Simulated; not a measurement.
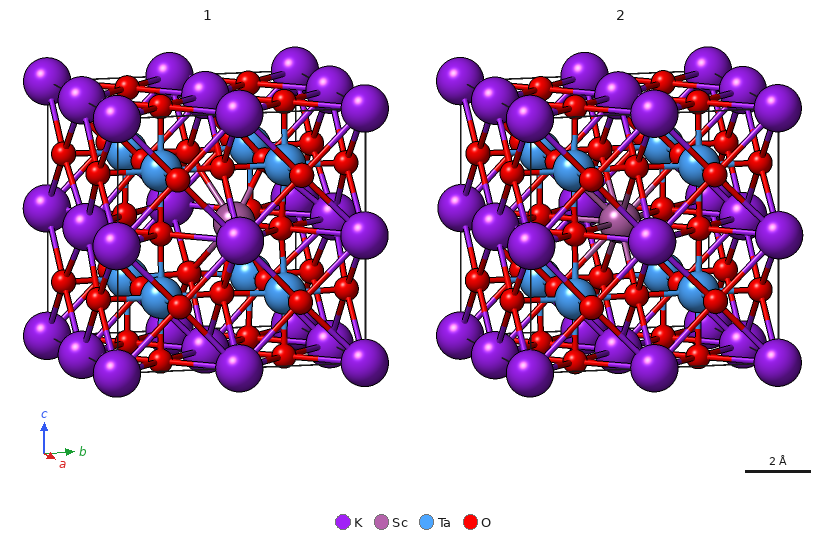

Two geometries of a defect cell of composition K$_{7}$ScTa$_{8}$O$_{24}$, drawn at one scale. One is the start of a relaxation, the other its converged end. Style: ball-and-stick. Shown: the cell of the calculation (origin shifted), slightly off an axis.

Level of theory: DFT, PBEsol, PAW, plane waves. (plane-wave cutoff 420 eV; k-point mesh 1 × 1 × 1; mesh shifted by (0.25, 0.25, 0.25); collinear spin; atoms relaxed in a fixed cell; force threshold 0.03 eV/Å; at most 80 steps)

Q: Which of the two is the end point?

A: Structure 1 is the relaxed one. The energy falls by 1.809 eV per cell of the calculation in 18 geometry steps. Largest force component: 1.4 eV/Å at the start, 0.025 eV/Å at the end. The atom that moves furthest is the Sc atom (0.91 Å roughly along +b). By element the largest moves are Sc 0.91 Å, O 0.20 Å, K 0.12 Å, Ta 0.07 Å. The cell doesn't change. Among the contacts that change: O–Sc 2.814 → 3.600 Å, K–Sc 3.984 → 3.200 Å, O–Sc 2.833 → 3.552 Å, O–Sc 2.837 → 2.167 Å. Bond angles that change, for instance: Sc–O–Ta 89.9° → 113.9°, K–O–Sc 88.8° → 111.5°, Sc–O–Ta 91.0° → 111.6°. The program noted that the starting moments weren't kept.

Limits of the set-up: the periodic images lie only 8.0 Å apart, so the values are limited by the cell's size.

The PBEsol relaxation behind this (40 atoms in its input) needed 2.6 min (wall time) on 7 threads of Arm Neoverse V2. Command: `dft run in.yaml --threads 7 --pin off --max-ram 13300MiB --runs-dir r --events-out ev --progress --plain`. The host was shared, so the time is rough. The program was a development build.
